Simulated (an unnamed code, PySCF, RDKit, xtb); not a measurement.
# Solving [BSiN2H4]+, step by step, part 2 of 3

Only the formula [BSiN2H4]+ is given (charge +1). Aim: find the structure of lowest free energy at 400 K, then its properties.

xtb, the unnamed code and PySCF; isolated molecules. The steps go on from the part before.

### 7 The relaxed candidates

| label | spin | r2SCAN-D4/def2-SVP (kcal/mol) | PBE0-D3(BJ)/def2-SVP, relaxed (kcal/mol) | time |
| --- | --- | --- | --- | --- |
| c353a | singlet | 0.0 | 0.0 | 11 s |
| c245a | singlet | 6.3 | 8.8 | 14 s |
| c372a | singlet | 7.9 | 13.5 | 9 s |
| c145a | singlet | 13.0 | 14.0 | 13 s |
| c860a | singlet | 9.9 | 15.3 | 12 s |

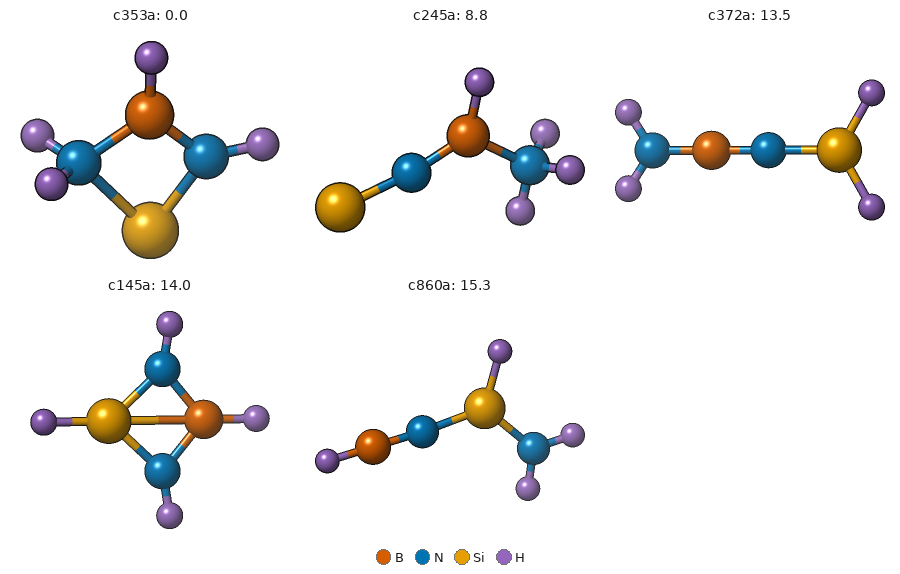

The relaxed structures, with energies at PBE0-D3(BJ)/def2-SVP in kcal/mol.

### 8 Vibrations and thermal terms

The lowest few in one piece go on as finalists (c145a, c860a drop out). Harmonic vibrations at PBE0-D3(BJ)/def2-SVP test each finalist and give the zero-point energy and the thermal terms. The first, c353a:

Input file input.yaml:

```yaml
basis:
  gaussian:
    orbitals: def2-SVP
crystal:
  periodic: [false, false, false]
  atoms:
    - {symbol: B, position_ang: [-0.983224, -1.573117, 1.393800]}
    - {symbol: N, position_ang: [-2.104215, -1.319575, 0.584246]}
    - {symbol: N, position_ang: [0.155827, -1.005652, 0.526995]}
    - {symbol: Si, position_ang: [-1.298102, -0.542184, -0.764866]}
    - {symbol: H, position_ang: [-3.077241, -1.541040, 0.784610]}
    - {symbol: H, position_ang: [0.688706, -0.238491, 0.954464]}
    - {symbol: H, position_ang: [0.861001, -1.692333, 0.232886]}
    - {symbol: H, position_ang: [-0.866462, -2.081444, 2.470108]}
total_charge: 1
hamiltonian:
  xc: pbe0
  dispersion: d3bj
scf:
  lower_state_search: "off"
phonons: {}
```

Started as:

```
$ dft run input.yaml --threads 2 --pin off --max-ram 4350MiB --events-out events.jsonl --progress --plain --runs-dir runs
```

Output (excerpt; [...] marks lines left out):

```text
Warning: RAYON_NUM_THREADS=2 ignored (pool sized by the plan → 2); use --threads N
Functional definition: PBE0
  name "PBE0"
[...]
872 factors; integrals over basis functions are off by at most 3.0e-4 eV
[...]
mean field -11580.83454318 eV, -425.5878196901 hartree, gradient 2.4e-6 eV, S^2 0.000000; 0 other end points of the search recorded, 0 dependent functions left out
[...]
reference -11580.83456755 eV, -425.5878205857 hartree; 18, 18 occupied and 62, 62 virtual orbitals, 872 factors
[...]
WARN: phonons: modes at or below zero, which the zero-point energy, F, S and C_V leave out: 1, the lowest at -51.83 cm⁻¹. A minimum has none, and a first-order saddle one
[...]
Atom 5 at     0.688706    -0.238491     0.954464 Å, force    -0.000037    -0.000424    -0.000232 eV/Å
Atom 6 at     0.861001    -1.692333     0.232886 Å, force    -0.000441    -0.000086    -0.000111 eV/Å
Atom 7 at    -0.866462    -2.081444     2.470108 Å, force    -0.000505     0.000719    -0.000222 eV/Å
Dipole moment:     0.277408    -0.006555     0.078501 e Å
Vibrations: -51.83 453.31 593.55 623.78 752.90 814.82 873.69 875.57 968.78 1020.47 1058.04 1194.49 1338.68 1567.02 2741.78 3474.71 3531.37 3628.31 cm⁻¹, zero-point energy 1.581497 eV
Checks for a lower state left out: stability, starts, cluster_reference, orbital_swaps, neighbouring_geometries, increment
```

It took 61 s on 2 threads of Intel Xeon Platinum 8259CL at 2.50GHz (Skylake/Cascade Lake), shared host.

### 9 c353a is a saddle point: moving off it

The lowest mode of c353a is imaginary, 52i cm⁻¹. The structure is pushed 0.25 Å along it and relaxed again.

Input file input.yaml:

```yaml
basis:
  gaussian:
    orbitals: def2-SVP
crystal:
  periodic: [false, false, false]
  atoms:
    - {symbol: B, position_ang: [-0.986694, -1.526677, 1.422772]}
    - {symbol: N, position_ang: [-2.094153, -1.383894, 0.549923]}
    - {symbol: "N", position_ang: [0.152622, -1.036954, 0.525783]}
    - {symbol: Si, position_ang: [-1.304310, -0.525458, -0.753352]}
    - {symbol: H, position_ang: [-3.072487, -1.602091, 0.748618]}
    - {symbol: H, position_ang: [0.788496, -0.315517, 0.909961]}
    - {symbol: H, position_ang: [0.781956, -1.792980, 0.194896]}
    - {symbol: H, position_ang: [-0.903712, -1.866910, 2.579496]}
hamiltonian:
  xc: {name: PBE0}
  dispersion: d3bj
scf:
  lower_state_search: "off"
total_charge: 1
relax:
  f_tol: 0.003
```

Started as:

```
$ dft run input.yaml --threads 2 --pin off --max-ram 4350MiB --events-out events.jsonl --progress --plain --runs-dir runs
```

Output (excerpt; [...] marks lines left out):

```text
Warning: RAYON_NUM_THREADS=2 ignored (pool sized by the plan → 2); use --threads N
[...]
Functional definition: PBE0
  name "PBE0"
[...]
873 factors; integrals over basis functions are off by at most 3.0e-4 eV
[...]
mean field -11580.82458432 eV, -425.5874537088 hartree, gradient 3.7e-6 eV, S^2 0.000000; 0 other end points of the search recorded, 0 dependent functions left out
[...]
Atom 4 at    -3.068322    -1.606307     0.754293 Å, force    -0.000261     0.000019     0.000066 eV/Å
Atom 5 at     0.778557    -0.322821     0.916976 Å, force     0.000663    -0.000388    -0.000620 eV/Å
Atom 6 at     0.780317    -1.791827     0.199672 Å, force     0.000633     0.001362    -0.000894 eV/Å
Atom 7 at    -0.901430    -1.859827     2.561656 Å, force    -0.002427    -0.000480    -0.000169 eV/Å
Dipole moment:     0.278690    -0.038018     0.060988 e Å
Checks for a lower state left out: stability, starts, cluster_reference, orbital_swaps, neighbouring_geometries, increment
```

It took 12 s on 2 threads of Intel Xeon Platinum 8259CL at 2.50GHz (Skylake/Cascade Lake), shared host.

The energy changes by -0.01 kcal/mol.

### 10 Zero-point energy and free-energy terms

At 400 K and 1 atm, ideal gas, rigid rotor and harmonic oscillator:

| label | SMILES | spin | point group | lowest mode (cm⁻¹) | zero-point (kcal/mol) | G − E (kcal/mol) |
| --- | --- | --- | --- | --- | --- | --- |
| c353a | [BH]1[NH][Si][NH2]1 ‡ | singlet | C1 | 76 | 36.6 | 11.3 |
| c245a | [NH3][BH][N][Si] ‡ | singlet | Cs | 113 | 36.7 | 11.0 |
| c372a | [NH2+]=BN=[SiH2] | singlet | C2v | 130 | 32.5 | 7.7 |

Chiral structures get −RT ln 2 for their mirror image.

‡ marks the bonded skeleton alone, with all bonds drawn single: no Lewis structure was assigned that passes a check against the bond lengths.

### 11 Last filter: a higher level

Single points at CCSD(T)/def2-TZVP on the refined geometries decide the order.

c353a, CCSD(T)/def2-TZVP:

Input file input.yaml:

```yaml
crystal:
  periodic: [false, false, false]
  atoms:
    - {symbol: B, position_ang: [-0.991792, -1.522286, 1.417934]}
    - {symbol: N, position_ang: [-2.095079, -1.382824, 0.556927]}
    - {symbol: "N", position_ang: [0.159038, -1.038747, 0.519931]}
    - {symbol: Si, position_ang: [-1.299570, -0.525842, -0.749292]}
    - {symbol: H, position_ang: [-3.068322, -1.606307, 0.754293]}
    - {symbol: H, position_ang: [0.778557, -0.322821, 0.916976]}
    - {symbol: H, position_ang: [0.780317, -1.791827, 0.199672]}
    - {symbol: H, position_ang: [-0.901430, -1.859827, 2.561656]}
basis:
  gaussian:
    orbitals: def2-TZVP
total_charge: 1
correlation:
  method: ccsd_t
  frozen_orbitals: {H: 0, B: 1, Si: 5, "N": 1}
```

Started as:

```
$ dft run input.yaml --threads 2 --pin off --max-ram 4350MiB --events-out events.jsonl --progress --plain --runs-dir runs
```

Output (excerpt; [...] marks lines left out):

```text
Warning: RAYON_NUM_THREADS=2 ignored (pool sized by the plan → 2); use --threads N
Functional definition: HF
  name "HF"
[...]
1013 factors; integrals over basis functions are off by at most 1.1e-3 eV
[...]
mean field -11558.03005237 eV, -424.7497701105 hartree, gradient 2.5e-6 eV, S^2 0.000000; 0 other end points of the search recorded, 0 dependent functions left out
8 core orbitals not correlated: weight in the atoms' cores, before any rotation towards them, 1.000 or more for the frozen orbitals, at most 0.000 for the correlated occupied ones
reference -11558.03005237 eV, -424.7497701105 hartree; 10, 10 occupied and 136, 136 virtual orbitals, 1013 factors
second order -15.83985669 eV of doubles, -0.00000000 eV of singles
cycle   1  -16.19653657 eV  change   -3.6e-1 eV  update   9.2e-2
[...]
cycle  10  -16.72158039 eV  change    1.9e-5 eV  update   1.6e-5
perturbative correction -0.70493439 eV, -0.0259058610 hartree
Total energy: -11575.45656715 eV, -425.3901827165 hartree
```

Wall time 28 s (2 threads of Intel Xeon Platinum 8259CL at 2.50GHz (Skylake/Cascade Lake), shared host); peak memory 1.1 GiB.

### 12 c245a at CCSD(T)/def2-TZVP

Input file input.yaml:

```yaml
crystal:
  periodic: [false, false, false]
  atoms:
    - symbol: B
      position_ang: [-0.414605, -0.984046, 1.232037]
    - symbol: "N"
      position_ang: [-1.428518, -0.860157, 0.029493]
    - symbol: "N"
      position_ang: [-0.124829, -2.235980, 1.687797]
    - symbol: Si
      position_ang: [0.358378, -3.597867, 2.380372]
    - symbol: H
      position_ang: [-2.235779, -0.279380, 0.291769]
    - symbol: H
      position_ang: [-0.989537, -0.383015, -0.768906]
    - symbol: H
      position_ang: [-1.774943, -1.772193, -0.288741]
    - symbol: H
      position_ang: [-0.009675, 0.082753, 1.609945]
basis:
  gaussian:
    orbitals: def2-TZVP
correlation:
  method: ccsd_t
  frozen_orbitals: {H: 0, B: 1, Si: 5, "N": 1}
total_charge: 1
```

Started as:

```
$ dft run input.yaml --threads 2 --pin off --max-ram 4350MiB --events-out events.jsonl --progress --plain --runs-dir runs
```

Output (excerpt; [...] marks lines left out):

```text
Warning: RAYON_NUM_THREADS=2 ignored (pool sized by the plan → 2); use --threads N
Functional definition: HF
  name "HF"
[...]
1014 factors; integrals over basis functions are off by at most 9.1e-4 eV
[...]
mean field -11557.77499201 eV, -424.7403968151 hartree, gradient 2.9e-6 eV, S^2 0.000000; 0 other end points of the search recorded, 0 dependent functions left out
8 core orbitals not correlated: weight in the atoms' cores, before any rotation towards them, 1.000 or more for the frozen orbitals, at most 0.000 for the correlated occupied ones
reference -11557.77499201 eV, -424.7403968151 hartree; 10, 10 occupied and 136, 136 virtual orbitals, 1014 factors
second order -15.84857353 eV of doubles, -0.00000000 eV of singles
cycle   1  -16.09621349 eV  change   -2.5e-1 eV  update   1.0e-1
[...]
cycle  10  -16.66109681 eV  change    1.9e-5 eV  update   1.9e-5
perturbative correction -0.73654994 eV, -0.0270677111 hartree
Total energy: -11575.17263877 eV, -425.3797485409 hartree
```

Run time: 27 s. Hardware: 2 threads of Intel Xeon Platinum 8259CL at 2.50GHz (Skylake/Cascade Lake), shared host; peak memory 1.1 GiB.

### 13 Free energies and the winner

Energies in kcal/mol from c353a; G adds the thermal terms to the CCSD(T)/def2-TZVP energy. The columns left of the relaxed level are at the tight-binding geometries.

| label | SMILES | spin | GFN2-xTB | HF/STO-3G | r2SCAN-D4/def2-SVP | PBE0-D3(BJ)/def2-SVP | HF/def2-TZVP | MP2/def2-TZVP | CCSD(T)/def2-TZVP | G | share at equilibrium | T1 |
| --- | --- | --- | --- | --- | --- | --- | --- | --- | --- | --- | --- | --- |
| c353a | [BH]1[NH][Si][NH2]1 ‡ | singlet | 0.0 | 0.0 | 0.0 | 0.0 | 0.0 | 0.0 | 0.0 | 0.0 | 100.0 % | 0.013 |
| c245a | [NH3][BH][N][Si] ‡ | singlet | 0.4 | 36.8 | 6.3 | 8.8 | 5.9 | 5.7 | 6.5 | 6.3 | < 0.1 % | 0.015 |
| c372a | [NH2+]=BN=[SiH2] | singlet | -21.3 | 53.6 | 7.9 | 13.5 | 4.4 | 11.4 | 13.9 | 10.2 | < 0.1 % | 0.016 |

‡ marks the bonded skeleton alone, with all bonds drawn single: no Lewis structure was assigned that passes a check against the bond lengths.

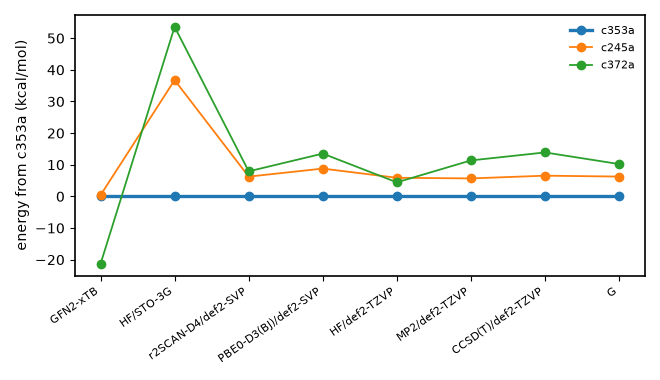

The finalists at each level, measured from c353a.

Lowest found: c353a, `[BH]1[NH][Si][NH2]1` ‡, a singlet of point group C1. Bond lengths: B1–N2 1.406 Å, B1–N3 1.538 Å, N2–Si4 1.753 Å, N3–Si4 2.000 Å, N2–H5 1.018 Å, N3–H6 1.027 Å, N3–H7 1.027 Å, B1–H8 1.196 Å. Some angles: B1–N2–Si4 98.5°, N2–B1–N3 101.4°, B1–N3–Si4 84.6°, N2–Si4–N3 74.5°, B1–N2–H5 127.6°, Si4–N2–H5 133.3°, N2–B1–H8 132.3°, N3–B1–H8 126.2°, B1–N3–H6 116.4°, B1–N3–H7 113.8°.

```xyz
8

B    -0.9918   -1.5223    1.4179
N    -2.0951   -1.3828    0.5569
N     0.1590   -1.0387    0.5199
Si   -1.2996   -0.5258   -0.7493
H    -3.0683   -1.6063    0.7543
H     0.7786   -0.3228    0.9170
H     0.7803   -1.7918    0.1997
H    -0.9014   -1.8598    2.5617
```

‡ marks the bonded skeleton alone, with all bonds drawn single: no Lewis structure was assigned that passes a check against the bond lengths.

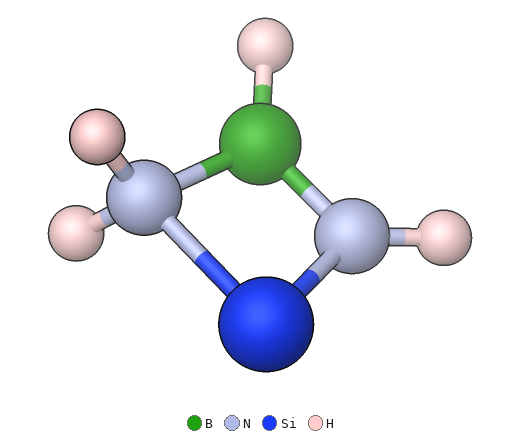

The lowest structure found, seen from a chosen angle (boron green, nitrogen light blue, silicon blue, hydrogen pink).

### 14 Density, orbitals and dipole (PBE0/def2-TZVPD)

Input file input.yaml:

```yaml
crystal:
  periodic: [false, false, false]
  atoms:
    - {symbol: B, position_ang: [-0.991792, -1.522286, 1.417934]}
    - {symbol: N, position_ang: [-2.095079, -1.382824, 0.556927]}
    - {symbol: N, position_ang: [0.159038, -1.038747, 0.519931]}
    - {symbol: Si, position_ang: [-1.299570, -0.525842, -0.749292]}
    - {symbol: H, position_ang: [-3.068322, -1.606307, 0.754293]}
    - {symbol: H, position_ang: [0.778557, -0.322821, 0.916976]}
    - {symbol: H, position_ang: [0.780317, -1.791827, 0.199672]}
    - {symbol: H, position_ang: [-0.901430, -1.859827, 2.561656]}
basis:
  gaussian: {orbitals: def2-TZVPD}
total_charge: 1
hamiltonian: {xc: pbe0}
output: {forces: true, orbitals: {seedname: orbitals}}
```

Started as:

```
$ dft run input.yaml --threads 2 --pin off --max-ram 4350MiB --events-out events.jsonl --progress --plain --runs-dir runs
```

Output (excerpt; [...] marks lines left out):

```text
Warning: RAYON_NUM_THREADS=2 ignored (pool sized by the plan → 2); use --threads N
Functional definition: PBE0
  name "PBE0"
[...]
1023 factors; their error is unknown
[...]
mean field -11587.72617922 eV, -425.8410826435 hartree, gradient 2.2e-5 eV, S^2 0.000000; 0 other end points of the search recorded, 0 dependent functions left out
[...]
reference -11587.72621151 eV, -425.8410838299 hartree; 18, 18 occupied and 172, 172 virtual orbitals, 1023 factors
[...]
Atom 3 at    -1.299570    -0.525842    -0.749292 Å, force    -0.046218    -0.273118     0.478693 eV/Å
Atom 4 at    -3.068322    -1.606307     0.754293 Å, force     0.295845     0.088234    -0.085668 eV/Å
Atom 5 at     0.778557    -0.322821     0.916976 Å, force    -0.201313    -0.177191    -0.133143 eV/Å
Atom 6 at     0.780317    -1.791827     0.199672 Å, force    -0.197290     0.214835     0.047353 eV/Å
Atom 7 at    -0.901430    -1.859827     2.561656 Å, force    -0.023683     0.081419    -0.282693 eV/Å
Dipole moment:     0.278943    -0.037866     0.066283 e Å
```

It took 7.5 s on 2 threads of Intel Xeon Platinum 8259CL at 2.50GHz (Skylake/Cascade Lake), shared host.

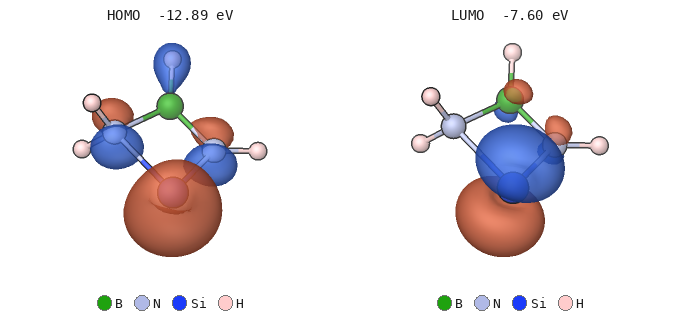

Frontier orbitals of this run, surfaces at ±0.2 Å^-3/2.

### 15 Frequencies after a tight-binding relaxation (GFN2-xTB)

Input file start.xyz:

```xyz
8
c353a
B     -0.991792    -1.522286     1.417934
N     -2.095079    -1.382824     0.556927
N      0.159038    -1.038747     0.519931
Si    -1.299570    -0.525842    -0.749292
H     -3.068322    -1.606307     0.754293
H      0.778557    -0.322821     0.916976
H      0.780317    -1.791827     0.199672
H     -0.901430    -1.859827     2.561656
```

Started as:

```
$ xtb start.xyz --gfn 2 --ohess tight --chrg 1
```

Output (excerpt; [...] marks lines left out):

```text
[...]
         ::                     SUMMARY                     ::
         :::::::::::::::::::::::::::::::::::::::::::::::::::::
         :: total energy             -10.462345163410 Eh    ::
         :: gradient norm              0.000312633581 Eh/a0 ::
         :: HOMO-LUMO gap              2.990680034797 eV    ::
         ::.................................................::
         :: SCC energy               -10.571970911101 Eh    ::
         :: -> isotropic ES            0.118060657224 Eh    ::
         :: -> anisotropic ES         -0.003161812074 Eh    ::
         :: -> anisotropic XC          0.000828546095 Eh    ::
         :: -> dispersion             -0.003641458887 Eh    ::
         :: repulsion energy           0.109625747691 Eh    ::
         :: add. restraining           0.000000000000 Eh    ::
         :: total charge               1.000000000000 e     ::
         :::::::::::::::::::::::::::::::::::::::::::::::::::::
[...]
          | TOTAL ENERGY              -10.462345163412 Eh   |
          | TOTAL ENTHALPY            -10.401120081006 Eh   |
          | TOTAL FREE ENERGY         -10.433829731516 Eh   |
          | GRADIENT NORM               0.000312683474 Eh/α |
[...]
```

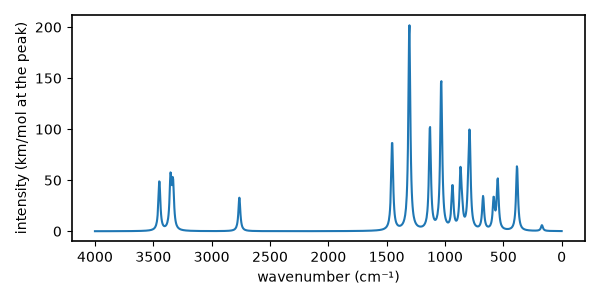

Harmonic infrared spectrum, unscaled, lines broadened by 10 cm⁻¹.

(Continued in part 3 of 3.)
